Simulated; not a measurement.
## Ligand exchange: C3H7I + InH2(SH) → C3H8S + InH2I

Species: C3H7I (2-iodopropane) `CC(C)I`, singlet; InH2(SH), singlet; C3H8S (2-propanethiol) `CC(C)S`, singlet; InH2I `[InH2][I]`, singlet. The partners trade I for SH: C–I and In–SH bonds give way to C–SH and In–I.

Shapes, held fixed at every level: PBE0-D4/def2-TZVP. Flexible molecules stand in one conformer, not always the lowest. Programs: an electronic-structure code. The zero-point and thermal change to 298 K, harmonic and unscaled (PBE0-D4/def2-TZVP), is +1.6 kJ/mol.

| level | kind | ΔH(298 K) (kJ/mol) | less CCSD(T)/def2-TZVPP |
| --- | --- | --- | --- |
| HF/def2-SVP | Hartree–Fock | -66.1 | -27.9 |
| HF/def2-TZVPP | Hartree–Fock | -61.0 | -22.8 |
| SPW92/def2-TZVPP | LDA | -40.9 | -2.7 |
| B3LYP-D4/def2-TZVPP | global hybrid | -41.9 | -3.7 |
| wB97X-V/def2-TZVPP | range-separated hybrid | -47.8 | -9.6 |
| MP2/def2-TZVPP | perturbation theory | -38.3 | -0.1 |
| CCSD/def2-SVP | coupled cluster or CI | -58.9 | -20.7 |
| CCSD(T)/def2-TZVPP | coupled cluster or CI | -38.2 | 0.0 |

The highest level, CCSD(T)/def2-TZVPP, gives ΔH(298 K) = -38.2 kJ/mol; the levels span -66.1 to -38.2. The column of differences is taken from that level and isn't an error. No measured value is set beside it here. For atoms past krypton def2 sets carry core potentials with scalar relativity. Correlated rows may include outer-core shells of I, In, which these sets cover unevenly.

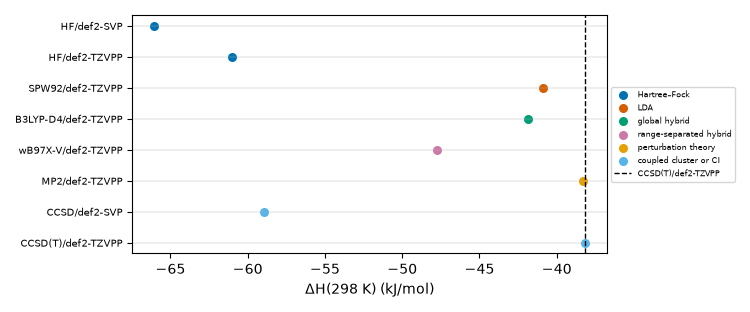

The values of the table, level by level.

Timing: 24 timed runs behind this (inputs of 4 to 12 atoms) took 0.7 s to 2.6 min of wall time each (median 3.7 s), on 2 to 4 threads of Arm Neoverse V2 (where recorded). For example: CCSD(T)/def2-SVP single point (4 runs), 0.95 to 5.5 s each; PBE0-D4/def2-TZVP vibrational analysis (4 runs), 18 s to 2 min each. The times give a sense of scale, and aren't a controlled comparison. Some hosts were shared with other jobs. The program was a development build.
